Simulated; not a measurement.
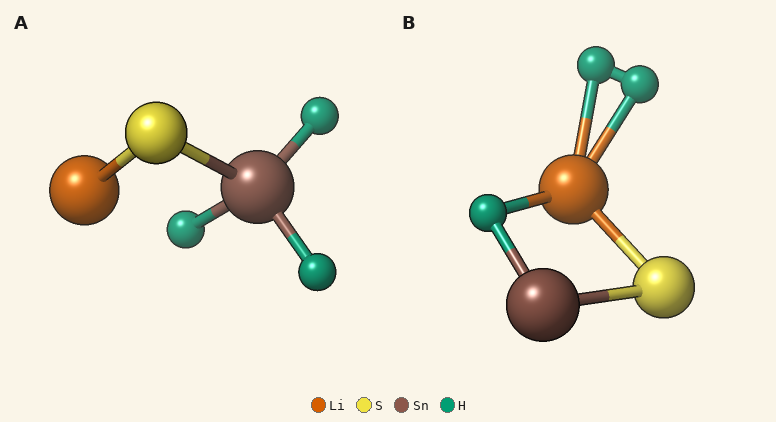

2 stationary structures of one formula. Geometries: PBE0-D4/def2-TZVP. Electronic energies: RHF-CCSD(T) (frozen core)/def2-TZVPP, without zero-point energy. No frequency run is at hand to confirm each as a minimum.

**Rank them by energy, lowest first.**

B is lowest (C1); A lies 0.175 eV above it (Cs).

Give E(B) − E(A) in eV at these levels too: PBE0-D4/def2-TZVPP; ωB97M-V/def2-TZVPP; RHF-CCSD(T) (frozen core)/def2-TZVPP; PBE-D4/def2-TZVPP; r2SCAN-D4/def2-TZVPP; PBE0-D4/def2-TZVP; B3LYP-D4/def2-TZVPP.

| level | E(B) − E(A) (eV) |
| --- | --- |
| PBE0-D4/def2-TZVPP | −0.178 |
| ωB97M-V/def2-TZVPP | −0.148 |
| RHF-CCSD(T) (frozen core)/def2-TZVPP | −0.175 |
| PBE-D4/def2-TZVPP | −0.394 |
| r2SCAN-D4/def2-TZVPP | −0.226 |
| PBE0-D4/def2-TZVP | −0.167 |
| B3LYP-D4/def2-TZVPP | −0.421 |

Time and hardware: 14 timed runs behind this (inputs of 6 atoms) needed 0.95 to 35 s of wall time each (median 2.3 s), on 2 threads of AMD EPYC 9R14. The hosts were shared with other jobs. The program was a development build.
